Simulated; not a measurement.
# Sc2TaF3: from a guess to a relaxed structure, part 3 of 3

Aim: relax a trial structure of Sc2TaF3 and see where it ends.

DFT PBE, scalar-relativistic, plane waves, PAW. Earlier steps stand in the parts before.

### 5 Spin check on a coarse mesh

File input.yaml:

```yaml
crystal:
  lattice:
    - [4.1568175606, 0.0, 0.0]
    - [-2.0784087803, 3.5999096064, 0.0]
    - [0.0, 0.0, 7.8732606116]
  atoms:
    - { symbol: Sc, position: [0.0, 0.0, 0.343039785] }
    - { symbol: Sc, position: [0.0, 0.0, 0.656960215] }
    - { symbol: Ta, position: [0.0, 0.0, 0.0], spin: 1.0 }
    - { symbol: F, position: [0.5, 0.0, 0.5] }
    - { symbol: F, position: [0.0, 0.5, 0.5] }
    - { symbol: F, position: [0.5, 0.5, 0.5] }
basis:
  ecutwfc: 420
kpoints:
  mp_grid: { grid: [6, 6, 2] }
hamiltonian:
  xc: pbe
scf:
  occupations: { method: gaussian, width: 0.1 }
  lower_state_search: "off"
output:
  forces: true
  stress: true
  eigenvalues: true
  populations: true
magnetization:
  spin_polarized: true
```

The run is started by

```sh
$ dft run input.yaml --threads 1 --pin off --max-ram 2560MiB --backend cpu --events-out ev --progress --plain --runs-dir out
```

Output, shortened:

```text
[...]
SCF converged after 32 iterations
Magnetization: 2.9590 μB (29.4795 up, 26.5205 down)
Absolute magnetization: 2.9659 μB (∫|ρ↑−ρ↓|, with the PAW one-centre terms)
Spin contamination: 0.0322 ħ² per cell (⟨S²⟩ above its minimum at these occupations)
[...]
        0.000000       0.000000      -1.166852
  P = ⅓ Tr σ = 1.3195 GPa (13.195 kbar)
--- Band table (eV; the first three rows and the last of 28) ---
[...]
--- Löwdin populations: 6 sites ---
  site symbol       q [e]    m [muB]
     0     Sc     10.0648     0.3684
     1     Sc     10.0648     0.3684
     2     Ta     13.0131     2.1033
     3      F      7.4856     0.0043
     4      F      7.4856     0.0043
     5      F      7.4856     0.0043
  spilling = 0.007148 (of n_electrons = 56.000000)
```

Wall time 22 s (1 thread of Intel Xeon at 2.70GHz, shared host); peak memory 0.46 GiB.

Per atom:

```
atom  moment in the atom's sphere (μB)  Löwdin electrons
 Sc1                              0.23             10.06
 Sc2                              0.23             10.06
 Ta3                              1.19             13.01
  F4                              0.00              7.49
  F5                              0.00              7.49
  F6                              0.00              7.49
```

The Löwdin counts miss 0.40 of the 56 electrons, which the atomic orbitals do not span, so they are no charges.

The same cell is solved with trial moments on Ta. The largest site moment that stays is 1.19 μB and the cell's total 2.96 μB. The workflow keeps spin only above 0.25 μB on a site, so spin is kept from here on.

### 6 Relaxation on the finer mesh

The end of the coarse run is made exact in the group found at a tolerance of 0.06 Å and reduced to its primitive cell.

File input.yaml:

```yaml
crystal:
  lattice:
    - [4.1568175606, 0.0, 0.0]
    - [-2.0784087803, 3.5999096064, 0.0]
    - [0.0, 0.0, 7.8732606116]
  atoms:
    - { symbol: Sc, position: [0.0, 0.0, 0.343039785], spin: 0.25 }
    - { symbol: Sc, position: [0.0, 0.0, 0.656960215], spin: 0.25 }
    - { symbol: Ta, position: [0.0, 0.0, 0.0], spin: 1.31 }
    - { symbol: F, position: [0.5, 0.0, 0.5] }
    - { symbol: F, position: [0.0, 0.5, 0.5] }
    - { symbol: F, position: [0.5, 0.5, 0.5] }
basis:
  ecutwfc: 420
kpoints:
  mp_grid: { grid: [12, 12, 6] }
hamiltonian:
  xc: pbe
scf:
  occupations: { method: gaussian, width: 0.1 }
output:
  forces: true
  stress: true
  eigenvalues: true
  populations: true
magnetization:
  spin_polarized: true
relax:
  adjacent_minimum: "off"
  f_tol: 0.01
  max_steps: 80
  cell: { stress_tol: 0.05 }
```

The run is started by

```sh
$ dft run input.yaml --threads 1 --pin off --max-ram 2560MiB --backend cpu --events-out ev --progress --plain --runs-dir out
```

Output:

```text
Warning: RAYON_NUM_THREADS=1 ignored (pool sized by the plan → 1); use --threads N
Engine: dft, x86_64-unknown-linux-gnu
Pseudopotentials: kind: paw
Pseudopotential: Sc, paw, valence charge 11, recommended cutoff 420 eV (normal), Sc.paw
Pseudopotential: Ta, paw, valence charge 13, recommended cutoff 420 eV (normal), Ta.paw
Pseudopotential: F, paw, valence charge 7, recommended cutoff 420 eV (normal), F.paw
Functional definition: PBE
  parameter kappa = 0.804
  parameter beta = 0.06672455060314922
  exchange = pbe_x(kappa = kappa, mu = beta*pi^2/3)
  correlation = pbe_c(beta = beta)
Crystal: 6 atoms, lattice volume = 117.817 Å³
Basis set: ecut = 420 eV, 2253 PW (Γ), exchange–correlation on 60×60×108 points (8 copies of the dense FFT grid, shifted against one another)
Bands: 35, of which v1, the nominal top of the filled ones, is band 28 counted from 1 (27 counted from 0)
Symmetry: 24 space group operations
Space group: P6/mmm (ITA 191), of the structure as read, at distance tolerance 4.9e-5 Å
Magnetic group: BNS 191.233 (UNI 1463), of the structure as read, at distance tolerance 4.9e-5 Å
k-points: 76 of 864
Non-local potential: Sc, projectors of the file, l = 0: 3, l = 1: 2, l = 2: 3, l = 3: 1
Non-local potential: Ta, projectors of the file, l = 0: 3, l = 1: 2, l = 2: 2, l = 3: 1
Non-local potential: F, projectors of the file, l = 0: 2, l = 1: 2, l = 2: 1
PAW form: soft (Blöchl's): semilocal exchange-correlation on the pseudo side does not see the compensation charge
PAW one-centre angular grid: Sc, 590 points (default); XC on 64 Gauss nodes
PAW one-centre angular grid: Ta, 590 points (default); XC on 64 Gauss nodes
PAW one-centre angular grid: F, 110 points (default); XC on 64 Gauss nodes
Initial density: superposition of atomic densities (chi_scale 0.1, normalization cell, long waves of neutral atoms (reshape's long-wave potential 3.22 eV rms, cloud 2.27 Å wide))
Starting moments: Σ|m| = 1.81 μB on 3 of 6 sites
Initial wavefunctions: pseudopotential atomic-orbital guess
Functional: x = pbe(κ = 0.804, μ = 0.2195149727645171), c = pbe(β = 0.06672455060314922)
SCF iter   1: F=—  HF=-16641.837328 eV  |F-HF|=—  |Δ(HF+E_count)|=         —  Δρ=2.76e-1 (↑2.76e-1 ↓2.74e-1)  dr2=7.90e2  dr2_m=4.65e-2  M=1.223 μB ∫|m|=1.457 μB  β_m=0.30  ethr=3.10e-3  ⟨swp⟩=5.7  Hψ=20560  notcnv=0
Mixer restart at iter 1: flushing history
preconditioner: auto → Kerker (q_TF=auto, 2.410 Å⁻¹)  [metal: Δε(μ)=0.006 eV  Ē_g=4.060 eV  σ=0.100 eV  W_gap=0.03  n_scr=36 (ndim 8)  ℏωp=17.4 eV  f_vac=0.000  D(μ)=5.55/eV (n_scr^D=36)]
spin=Collinear: Kerker preconditioning applied to the charge; magnetization (m = ρ↑ − ρ↓) channel mixes plain (no charge-response kernel on spin).
SCF iter   2: F=—  HF=-16627.798443 eV  |F-HF|=—  |Δ(HF+E_count)|=    1.40e1  Δρ=9.00e-2 (↑9.00e-2 ↓8.74e-2)  dr2=2.21e1  dr2_m=3.81e-2  M=1.904 μB ∫|m|=1.909 μB  β_m=0.28  ethr=3.10e-3  ⟨swp⟩=4.6  Hψ=16950  notcnv=0  defer=184
SCF iter   3: F=—  HF=-16625.115637 eV  |F-HF|=—  |Δ(HF+E_count)|=    2.68e0  Δρ=4.83e-2 (↑4.83e-2 ↓4.58e-2)  dr2=7.78e0  dr2_m=2.51e-2  M=1.940 μB ∫|m|=1.942 μB  β_m=0.64  ethr=3.10e-3  ⟨swp⟩=2.3  Hψ=9962  notcnv=0  defer=183
SCF iter   4: F=—  HF=-16625.789778 eV  |F-HF|=—  |Δ(HF+E_count)|=   6.74e-1  Δρ=6.73e-2 (↑6.60e-2 ↓6.73e-2)  dr2=4.18e1  dr2_m=2.50e-2  M=1.224 μB ∫|m|=1.312 μB  β_m=0.61  ethr=3.10e-3  ⟨swp⟩=3.4  Hψ=12263  notcnv=0  defer=197  recentre
SCF iter   5: F=—  HF=-16624.467834 eV  |F-HF|=—  |Δ(HF+E_count)|=    1.32e0  Δρ=1.18e-2 (↑1.09e-2 ↓1.18e-2)  dr2=1.80e0  dr2_m=2.21e-3  M=1.672 μB ∫|m|=1.741 μB  β_m=0.58  ethr=3.10e-3  ⟨swp⟩=2.5  Hψ=10033  notcnv=0  defer=159
SCF iter   6: F=—  HF=-16624.347807 eV  |F-HF|=—  |Δ(HF+E_count)|=   1.20e-1  Δρ=8.29e-3 (↑7.95e-3 ↓8.29e-3)  dr2=5.43e-1  dr2_m=9.63e-4  M=1.633 μB ∫|m|=1.738 μB  β_m=0.79  ethr=3.10e-3  ⟨swp⟩=2.0  Hψ=7084  notcnv=0  defer=192
SCF iter   7: F=—  HF=-16624.307476 eV  |F-HF|=—  |Δ(HF+E_count)|=         —  Δρ=3.37e-3 (↑2.19e-3 ↓3.37e-3)  dr2=8.92e-2  dr2_m=7.90e-4  M=1.598 μB ∫|m|=1.715 μB  β_m=0.79  ethr=9.69e-4  ⟨swp⟩=2.8  Hψ=7637  notcnv=0  defer=200
Mixer restart at iter 7: flushing history
SCF iter   8: F=—  HF=-16624.306413 eV  |F-HF|=—  |Δ(HF+E_count)|=   1.06e-3  Δρ=3.73e-3 (↑3.73e-3 ↓2.55e-3)  dr2=3.16e-2  dr2_m=1.19e-3  M=1.664 μB ∫|m|=1.764 μB  β_m=0.67  ethr=1.59e-4  ⟨swp⟩=2.1  Hψ=9055  notcnv=0  defer=202
SCF iter   9: F=—  HF=-16624.302531 eV  |F-HF|=—  |Δ(HF+E_count)|=   3.88e-3  Δρ=1.17e-3 (↑8.37e-4 ↓1.17e-3)  dr2=1.65e-2  dr2_m=4.31e-4  M=1.659 μB ∫|m|=1.774 μB  β_m=0.77  ethr=5.63e-5  ⟨swp⟩=2.0  Hψ=7621  notcnv=0  defer=198
SCF iter  10: F=—  HF=-16624.301629 eV  |F-HF|=—  |Δ(HF+E_count)|=   9.01e-4  Δρ=8.00e-4 (↑4.77e-4 ↓8.00e-4)  dr2=3.73e-3  dr2_m=1.61e-4  M=1.697 μB ∫|m|=1.838 μB  β_m=0.75  ethr=2.95e-5  ⟨swp⟩=1.5  Hψ=5756  notcnv=0  defer=198
SCF iter  11: F=—  HF=-16624.301662 eV  |F-HF|=—  |Δ(HF+E_count)|=   3.33e-5  Δρ=4.02e-4 (↑3.75e-4 ↓4.02e-4)  dr2=4.65e-4  dr2_m=9.23e-5  M=1.720 μB ∫|m|=1.887 μB  β_m=0.88  ethr=6.66e-6  ⟨swp⟩=2.4  Hψ=7755  notcnv=0  defer=198
SCF iter  12: F=—  HF=-16624.301767 eV  |F-HF|=—  |Δ(HF+E_count)|=   1.04e-4  Δρ=1.96e-4 (↑1.57e-4 ↓1.96e-4)  dr2=2.47e-5  dr2_m=2.96e-5  M=1.735 μB ∫|m|=1.923 μB  β_m=0.94  ethr=8.30e-7  ⟨swp⟩=2.0  Hψ=8889  notcnv=0  defer=198
SCF iter  13: F=—  HF=-16624.301851 eV  |F-HF|=—  |Δ(HF+E_count)|=   8.39e-5  Δρ=1.43e-4 (↑1.43e-4 ↓5.95e-5)  dr2=3.80e-5  dr2_m=6.68e-6  M=1.744 μB ∫|m|=1.946 μB  β_m=0.97  ethr=4.41e-8  ⟨swp⟩=3.0  Hψ=10713  notcnv=0  defer=200
SCF iter  14: F=—  HF=-16624.301853 eV  |F-HF|=—  |Δ(HF+E_count)|=   2.69e-6  Δρ=5.45e-5 (↑1.98e-5 ↓5.45e-5)  dr2=1.62e-5  dr2_m=8.66e-7  M=1.746 μB ∫|m|=1.953 μB  β_m=0.98  ethr=4.41e-8  ⟨swp⟩=2.2  Hψ=9356  notcnv=0  defer=199
SCF iter  15: F=—  HF=-16624.301854 eV  |F-HF|=—  |Δ(HF+E_count)|=   6.77e-7  Δρ=1.51e-5 (↑1.51e-5 ↓1.30e-5)  dr2=9.10e-7  dr2_m=1.11e-7  M=1.747 μB ∫|m|=1.958 μB  β_m=0.99  ethr=2.89e-8  ⟨swp⟩=2.1  Hψ=8812  notcnv=0  defer=199
SCF iter  16: F=—  HF=-16624.301854 eV  |F-HF|=—  |Δ(HF+E_count)|=   1.47e-7  Δρ=3.77e-6 (↑3.77e-6 ↓3.19e-6)  dr2=1.01e-7  dr2_m=2.37e-9  M=1.747 μB ∫|m|=1.959 μB  β_m=1.00  ethr=1.62e-9  ⟨swp⟩=2.3  Hψ=9073  notcnv=0  defer=199
SCF iter  17: F=—  HF=-16624.301854 eV  |F-HF|=—  |Δ(HF+E_count)|=   1.65e-8  Δρ=1.11e-6 (↑1.11e-6 ↓7.14e-7)  dr2=5.11e-9  dr2_m=2.43e-10  M=1.748 μB ∫|m|=1.959 μB  β_m=1.00  ethr=1.80e-10  ⟨swp⟩=2.2  Hψ=6911  notcnv=0  defer=199
iter 18 did not close the SCF: its close was put off until two iterations running show no level that it waits for move by more than its bar (scf_convergence_deferred on its scf_iter line)
SCF iter  18: F=-16624.301854 eV  HF=-16624.301854 eV  |F-HF|=9.37e-9  |Δ(HF+E_count)|=   1.96e-9  Δρ=9.96e-7 (↑7.50e-7 ↓9.96e-7)  dr2=1.03e-8  dr2_m=1.35e-10  M=1.748 μB ∫|m|=1.959 μB  β_m=0.98  ethr=9.13e-12  ⟨swp⟩=7.9  Hψ=20745  notcnv=0
iter 19 did not close the SCF: its close was put off until two iterations running show no level that it waits for move by more than its bar (scf_convergence_deferred on its scf_iter line)
SCF iter  19: F=-16624.301854 eV  HF=-16624.301854 eV  |F-HF|=2.36e-9  |Δ(HF+E_count)|=  3.53e-10  Δρ=5.16e-7 (↑4.39e-7 ↓5.16e-7)  dr2=2.66e-9  dr2_m=3.55e-11  M=1.748 μB ∫|m|=1.959 μB  β_m=0.99  ethr=9.13e-12  ⟨swp⟩=1.1  Hψ=11702  notcnv=0
SCF iter  20: F=-16624.301854 eV  HF=-16624.301854 eV  |F-HF|=3.64e-11  |Δ(HF+E_count)|=  1.27e-10  Δρ=1.04e-7 (↑1.04e-7 ↓9.78e-8)  dr2=5.84e-11  dr2_m=1.81e-12  M=1.748 μB ∫|m|=1.959 μB  ethr=4.75e-12  ⟨swp⟩=1.0  Hψ=11709  notcnv=0
SCF 1 converged in 20 iterations: F = -16624.301854 eV  dr2 = 5.84e-11
relax step   1: F+E_penalty+E_count = -16624.30185412 eV  Δ(F+E_penalty+E_count) = +0.000e0 eV  max|allowed force component| = 1.947e-1 eV/Å  Δτ_max = 0.0000 Å  P = +0.181 GPa  Ω = 117.817 Å³  (20 SCF iters, dr2 threshold 1.00e-7 eV, accepted)
[... from here on, the SCF cycles and remarks between the steps are left out ...]
relax step   2: F+E_penalty+E_count = -16624.33114240 eV  Δ(F+E_penalty+E_count) = -2.929e-2 eV  max|allowed force component| = 1.043e-1 eV/Å  Δτ_max = 0.0045 Å  P = +0.131 GPa  Ω = 118.159 Å³  energy of the carried Pulay correction = -6.415e-4 eV  (13 SCF iters, dr2 threshold 6.00e-7 eV, accepted)
relax step   3: F+E_penalty+E_count = -16624.33232726 eV  Δ(F+E_penalty+E_count) = -1.185e-3 eV  max|allowed force component| = 4.504e-2 eV/Å  Δτ_max = 0.0058 Å  P = +0.065 GPa  Ω = 118.089 Å³  energy of the carried Pulay correction = -5.101e-4 eV  (9 SCF iters, dr2 threshold 6.00e-7 eV, accepted)
relax step   4: F+E_penalty+E_count = -16624.33238857 eV  Δ(F+E_penalty+E_count) = -6.131e-5 eV  max|allowed force component| = 1.641e-3 eV/Å  Δτ_max = 0.0028 Å  P = -0.001 GPa  Ω = 118.122 Å³  energy of the carried Pulay correction = -5.719e-4 eV  (9 SCF iters, dr2 threshold 1.27e-7 eV, accepted)
relax step   5: F+E_penalty+E_count = -16624.33448505 eV  Δ(F+E_penalty+E_count) = -2.096e-3 eV  max|allowed force component| = 1.145e-3 eV/Å  Δτ_max = 0.0000 Å  P = +0.028 GPa  Ω = 118.122 Å³  stress off target by 8.34e-2 GPa  SCF on the basis re-selected at this cell (its energy is not comparable with the rows above)  (8 SCF iters)
relax step   6: F+E_penalty+E_count = -16624.33443371 eV  Δ(F+E_penalty+E_count) = +5.134e-5 eV  max|allowed force component| = 1.194e-4 eV/Å  Δτ_max = 0.0004 Å  P = +0.002 GPa  Ω = 118.163 Å³  energy of the carried Pulay correction = -1.003e-4 eV  (9 SCF iters, dr2 threshold 1.74e-8 eV, accepted)
relax step   7: F+E_penalty+E_count = -16624.33450989 eV  Δ(F+E_penalty+E_count) = -7.618e-5 eV  max|allowed force component| = 6.237e-5 eV/Å  Δτ_max = 0.0000 Å  P = +0.002 GPa  Ω = 118.163 Å³  stress off target by 2.49e-3 GPa  SCF on the basis re-selected at this cell (its energy is not comparable with the rows above)  (7 SCF iters)
basis re-selected at this cell: Δ(F+E_penalty+E_count) = -7.618e-5 eV, ΔP = +0.000 GPa vs the last step (what re-selecting the basis moved, of the pressure what is left beyond the Pulay correction that the steps carried, after the strain that the cell walked since its last selection, with what the two solves' SCF thresholds leave and, on support functions, any second-order correction that the steps lacked; it is no measure of the basis error at this ecutwfc). This SCF's stress stands 2.49e-3 GPa from its target on what of the cell is left free (relax.cell.stress_tol is 5.00e-2 GPa) and its largest allowed force component is 6.24e-5 eV/Å (relax.f_tol is 1.00e-2 eV/Å): within both
SCF converged after 7 iterations
Magnetization: 1.9235 μB (28.9618 up, 27.0382 down)
Absolute magnetization: 2.0889 μB (∫|ρ↑−ρ↓|, with the PAW one-centre terms)
Spin contamination: 0.0706 ħ² per cell (⟨S²⟩ above its minimum at these occupations)
Per-site moments (μB) at R_I (Å): [(0.012980289062786785, 1.0017097836643198), (0.012980289062786659, 1.0017097836643196), (0.9118716999015537, 1.0908911760831599), (0.010696572145541412, 0.8669666759749999), (0.010696572145541226, 0.8669666759749999), (0.010696572145541212, 0.8669666759749999)]
Free energy (F): -16624.334510 eV
Harris-Foulkes:  -16624.334510 eV  (|F-HF|=3.64e-12)
Internal energy: -16624.314402 eV  (E = F + TS)
E sigma→0 (E₀):  -16624.324456 eV
Entropy (-TS):   -0.020108 eV (-3.351 meV/atom)
Fermi energy:    7.003993 eV
--- Per-component energies (eV) ---
  E_band       = -716.216429
  E_kinetic    = 1506.136431
  E_local      = -6350.177028  (includes V_loc(G=0)·N_el)
  E_nonlocal   = 402.371857
  E_hartree    = 2515.840478
  E_xc         = -662.527483
  E_vxc        = -763.989561  (∫ρ·V_xc dr)
  E_paw        = -10908.631285  (= ΣΔE_a)
  E_vpaw       = -542.245285  (= ΣTr[D̂ρ^β])
  E_aug_tail   = 0.006332  (compensation charges beyond the density's cutoff)
  E_ewald      = -3127.333703
  E_smearing   = -0.020108  (= −TS)
  E_closure    = -0.000000  (closes the sum)
  Σ components = -16624.334510   (vs F -16624.334510, Δ=0.00e0)
--- Forces (eV/Å), atoms counted from 1 ---
  atom   1  Sc     0.00000000     0.00000000    -0.00006237
  atom   2  Sc     0.00000000    -0.00000000     0.00006237
  atom   3  Ta    -0.00000000     0.00000000     0.00000000
  atom   4  F     -0.00000000     0.00000000     0.00000000
  atom   5  F      0.00000000     0.00000000     0.00000000
  atom   6  F      0.00000000    -0.00000000     0.00000000
  max |Σ_I F_I| component: 6.30e-30 eV/Å
--- Stress (GPa, compression-positive) ---
        0.002309       0.000000      -0.000000
        0.000000       0.002309      -0.000000
       -0.000000      -0.000000       0.002490
  P = ⅓ Tr σ = 0.0024 GPa (0.024 kbar)
--- Band table (eV; the first three rows and the last of 152) ---
  k-point 0 ↑: bands = ["-61.4559", "-43.2098", "-42.9894", "-28.1540", "-28.1540", "-27.7761", "-22.3534", "-21.8066", "-21.8066", "-21.6368", "-21.6368", "-21.1042", "-17.0034", "-14.7742", "-14.7742", "0.1328", "0.3417", "0.3417", "0.8359", "2.8940", "3.1315", "3.1315", "4.9632", "5.4791", "6.6290", "6.6290", "6.9109", "6.9109", "7.1281", "7.1281", "7.4750", "8.3165", "8.9591", "8.9591", "9.0563"]
[... 3 lines left out ...]
--- Relaxed structure (5 steps of the walk, 5 accepted, 2 SCFs on fresh bases) ---
  F+E_penalty+E_count = -16624.33450989 eV   max|allowed force component| = 6.237e-5 eV/Å   (the final SCF, on the basis selected at the relaxed cell)
  cell:  # Å, volume = 118.1631 Å³
    - [4.20347479260606, 0.0, 0.0]
    - [-2.10173739630303, 3.640315954564373, 0.0]
    - [0.0, 0.0, 7.722081223293409]
  atoms:
    - { symbol: Sc, position: [3.107982140536892e-35, 1.5998734709546123e-35, 0.3424704548969525] }
    - { symbol: Sc, position: [-2.335859949250181e-36, 7.082168485357863e-36, 0.6575295451030475] }
    - { symbol: Ta, position: [4.085246010153908e-36, 1.5580770667787295e-35, -1.721336028951119e-20] }
    - { symbol: F, position: [0.5, -1.0193678574006889e-35, 0.5] }
    - { symbol: F, position: [-2.7755575615628914e-17, 0.49999999999999994, 0.5] }
    - { symbol: F, position: [0.5, 0.49999999999999994, 0.5] }
--- Löwdin populations: 6 sites ---
  site symbol       q [e]    m [muB]
     0     Sc     10.0558     0.0621
     1     Sc     10.0558     0.0621
     2     Ta     13.0429     1.6799
     3      F      7.4879     0.0114
     4      F      7.4879     0.0114
     5      F      7.4879     0.0114
  spilling = 0.006816 (of n_electrons = 56.000000)
```

Run time: 7.1 min. Hardware: 1 thread of Intel Xeon at 2.70GHz, shared host; peak memory 0.78 GiB.

Relaxation path:

```csv
step,E - E(step 1) (eV/cell),largest force component (eV/Å),pressure (GPa),volume (Å³)
1,0.0000,0.1947,0.18,117.82
2,-0.0293,0.1043,0.13,118.16
3,-0.0305,0.0450,0.06,118.09
4,-0.0305,0.0016,0.00,118.12
5,-0.0326,0.0011,0.03,118.12
6,-0.0326,0.0001,0.00,118.16
7,-0.0327,0.0001,0.00,118.16
```

Step 1 is the start. Steps 5, 7 each repeat the geometry before them on a plane-wave basis chosen anew, so the energy can jump there without any move.

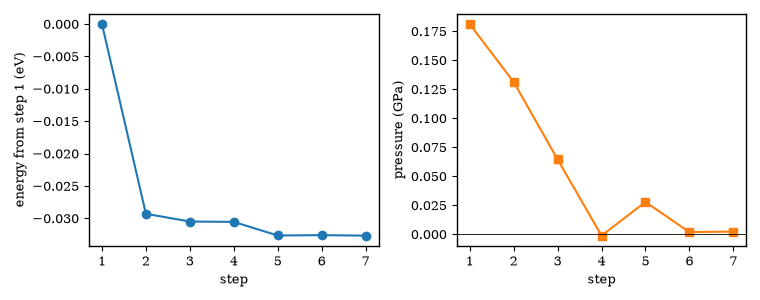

Energy and pressure along the relaxation.

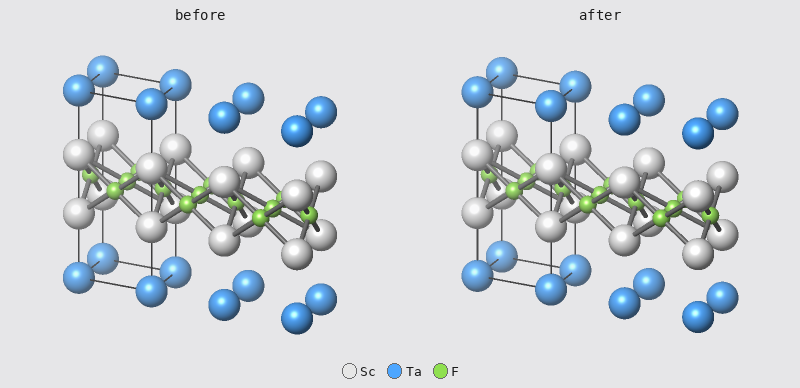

The structure before (left) and after (right) the relaxation, drawn at the same scale.

|  | before | after | change |
| --- | --- | --- | --- |
| a (Å) | 4.157 | 4.203 | +1.1 % |
| b (Å) | 4.157 | 4.203 | +1.1 % |
| c (Å) | 7.873 | 7.722 | -1.9 % |
| volume (Å³/atom) | 19.64 | 19.69 | +0.3 % |
| shortest distance (Å) | 2.078 | 2.102 | +1.1 % |
| space group (0.01 Å) | P6/mmm | P6/mmm | same |

The run keeps the 24 symmetry operations of the start, so it could not have lowered the symmetry.

Per atom:

```
atom  moment in the atom's sphere (μB)  Löwdin electrons
 Sc1                              0.01             10.06
 Sc2                              0.01             10.06
 Ta3                              0.91             13.04
  F4                              0.01              7.49
  F5                              0.01              7.49
  F6                              0.01              7.49
```

The Löwdin counts miss 0.38 of the 56 electrons, which the atomic orbitals do not span, so they are no charges.

### 7 What came out

This closing draws on all 3 parts. Changes of volume or cell count from the first structure of part 1.

| quantity | value |
| --- | --- |
| symmetry at the end (tolerance 0.05 Å) | space group P6/mmm (No. 191) |
| conventional cell | a = 4.203 Å, b = 4.203 Å, c = 7.722 Å, α = 90.00°, β = 90.00°, γ = 120.00° |
| volume | 19.69 Å³/atom |
| energy over the elements (uncorrected; H, N, O, F and Cl as molecules) | -0.61 eV/atom |
| gap on the mesh | none (metal) |
| total moment | 1.92 μB/cell |

What this shows: The space group P6/mmm (No. 191) is kept, and the volume per atom grows by 35.5 % from the first guess. It lies below the elements, which doesn't yet make it stable: competing phases were not computed in this session. No finished test with a distortion of lower symmetry is shown, so the end may be a saddle point. The runs treat Ta without spin-orbit coupling. Other magnetic orders were not searched.
